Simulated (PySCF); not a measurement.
## Electronic structure of C$_{3}$H$_{6}$AlBO$_{4}$ in real space

Input file:

```
{"job": {"kind": "uv", "xc": "CAM-B3LYP", "basis": "def2-SVPD", "nstates": 8, "ntriplets": 3}, "charge": 0, "multiplicity": 1}
O      2.388425     1.360777     0.452329
B      1.873722     0.154163     0.121383
O      2.611629    -0.953215    -0.124190
C      0.310813     0.029250     0.016893
C     -0.296483    -1.183394    -0.319523
O     -1.541869    -1.375503    -0.423392
Al    -2.945117    -0.241598    -0.194538
O     -1.787189     1.105624     0.195950
C     -0.524230     1.123110     0.258113
H      3.341495     1.435137     0.521082
H      3.564934    -0.876907    -0.060527
H      0.359514    -2.041477    -0.509847
H     -3.597590     0.032153    -1.563879
H     -3.712978    -0.635601     1.083492
H     -0.049489     2.075471     0.524742
```

Launched as:

```sh
OMP_NUM_THREADS=1 python probes_run.py task.json out
```

Geometry: GFN2-xTB.

The calculation used CAM-B3LYP/def2-SVPD, SCF density, gas phase in PySCF 2.14.0.

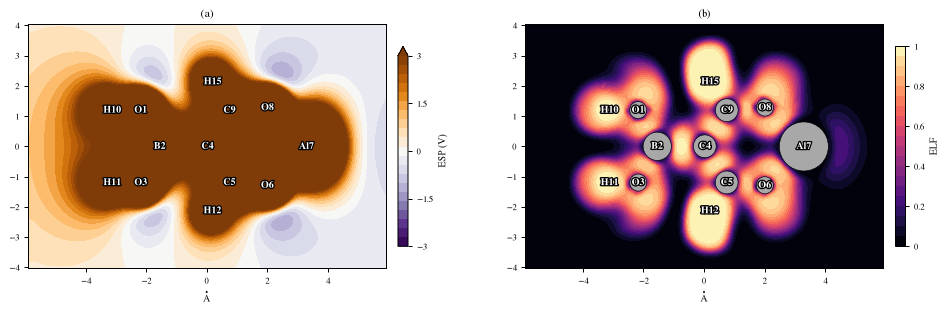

Figure 1. (a) electrostatic potential; (b) ELF on the plane of atoms C5, C4 and C9. Grey discs cover the atomic cores in the ELF map.

### Interpret the plot.

- The plane passes through O, B, C, Al and H nuclei.
- C–O (1.26 Å): the ELF peaks at about 0.90 between the atoms; a short, strongly polar bond.
- B–O (1.35 Å): the ELF peaks at about 0.90 between the atoms, as expected for a polar covalent bond.
- C–C (1.40 Å): the ELF peaks at about 0.95 between the atoms: a covalent bond.
- C–B (1.57 Å): the ELF peaks at about 1 between the atoms (localised, covalent bonding).
- Al–O (1.82 Å): the ELF peaks at about 0.90 in the valence shell of O, 0.6 Å from its nucleus, and is about 0.45 at the midpoint.
- The ELF also peaks beside O6, O3, O1 and O8, away from the bonds: lone-pair regions.
- In this plane, outside the dense part of the molecule, the potential is most negative (−1.2 V) near O6 and O8.

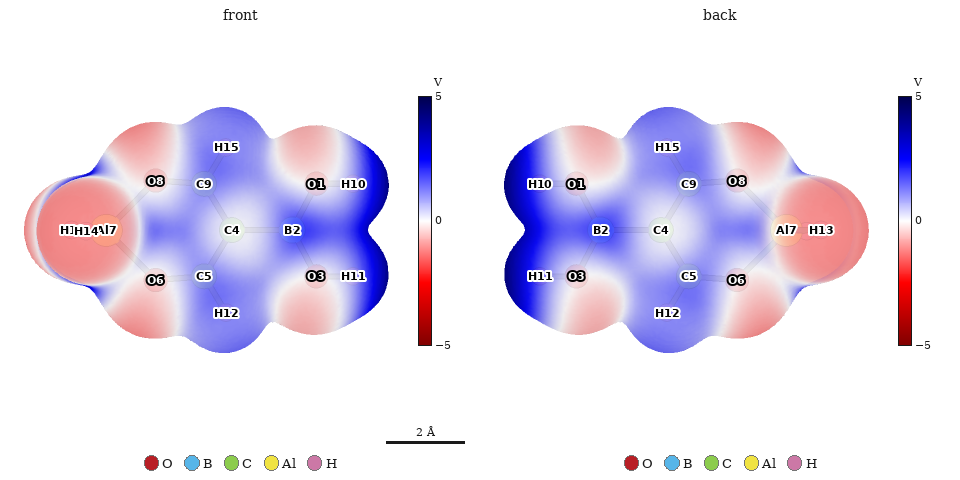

Figure 2. The electrostatic potential painted on the density surface at 0.004 e/bohr³, seen from the front and from behind; red is negative and blue positive.

### Where is the surface potential most negative and most positive?

The most negative region (about −1.1 V) lies over O6, O8, H13 and H14, the most positive (about +4.2 V) over H10 and H11.

Run time: the TDDFT CAM-B3LYP/def2-SVPD run behind this (15 atoms in its input) took 3.3 min (wall time) on one thread of AMD EPYC, with a peak memory of 1.1 GiB. The host was shared, so the time is rough.
